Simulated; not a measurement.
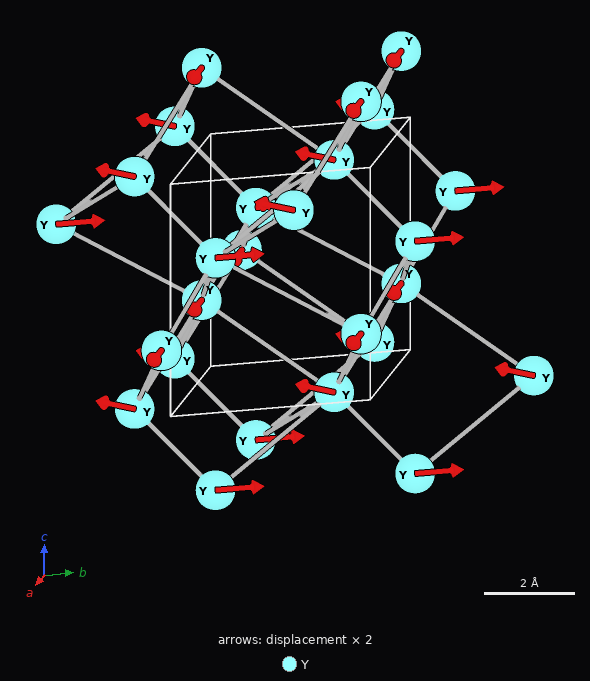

This is a relaxation of solid Y (built on the trigonal selenium_152 type) (coarse preliminary run). The starting structure is drawn; red arrows show the displacements (the part carried along by the change of the cell is left out), 2 times their true length.

The picture is a ball-and-stick view of the cell of the calculation, seen slightly off an axis.

Case: trigonal selenium type (P3_121, No. 152).

All numbers below come from an electronic-structure code, DFT PBEsol, scalar-relativistic, plane waves, PAW.

Input
```yaml
crystal:
  lattice:
    - [4.7109923454, 0.0, 0.0]
    - [-2.3554961728, 4.0798390482, 0.0]
    - [0.0, 0.0, 5.3447785157]
  atoms:
    - { symbol: "Y", position: [0.2254, 0.0, 0.3333333333] }
    - { symbol: "Y", position: [0.0, 0.2254, 0.6666666667] }
    - { symbol: "Y", position: [0.7746, 0.7746, 0.0] }
basis:
  ecutwfc: 420
kpoints:
  mp_grid: { grid: [6, 6, 4] }
hamiltonian:
  xc: pbesol
scf:
  occupations: { method: gaussian, width: 0.1 }
  lower_state_search: "off"
output:
  forces: true
  stress: true
  eigenvalues: true
relax:
  adjacent_minimum: "off"
  f_tol: 0.04
  max_steps: 70
  cell: { stress_tol: 0.4 }
```

What happened in the run?

The energy falls by 1432 meV per atom in 10 accepted moves (11 points after the start). The largest force component goes from 2.8 to 0.0015 eV/Å. The pressure goes from −0.70 to 0.18 GPa. The SCF was repeated once at an unchanged geometry on a basis and grid sized afresh for the cell, which shifted the energy by 1.3 meV per atom at most. The largest moves relative to the cell, 0.60 Å, are those of Y1, Y2 and Y3. Y2 goes along +b. The volume changes by −8.6 %, with a = b 4.711 → 5.558 Å (+18.0 %), c 5.345 → 3.508 Å (−34.4 %). Near-neighbour distances that change, for instance: Y1–Y1 5.345 → 3.508 Å, Y1–Y2 2.561 → 3.416 Å, Y1–Y2 (another image) 3.707 → 3.415 Å. Bond angles that change, for instance: Y2–Y1–Y3 103.1° → 71.1°, Y2–Y1–Y2 78.9° → 108.9°, Y2–Y1–Y3 99.0° → 71.1°. The space group (tolerance 0.01 Å) goes from P3_121 (No. 152) to R-3m (No. 166).

Cost: the PBEsol cell relaxation behind this (3 atoms in its input) took 24 s of wall time on one thread (processor not recorded). The program was a development build.
